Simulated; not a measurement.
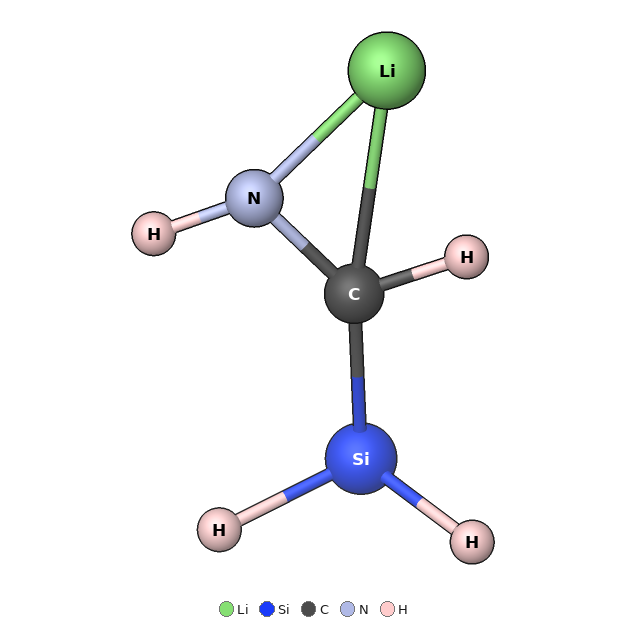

The geometry was computed by an optimisation with PBE0-D4/def2-TZVP. No frequency run is at hand to confirm it as a minimum. Method: RKS PBE0-D4/def2-TZVP.

### Estimate the dipole moment.

8.89 D.

### What is the dispersion correction?

−12.9 kJ/mol.

Run time: the PBE0-D4/def2-TZVP run behind this (8 atoms in its input) needed 27 s of wall time on 2 threads of Arm Neoverse V1. The host was shared, and the program was a development build.
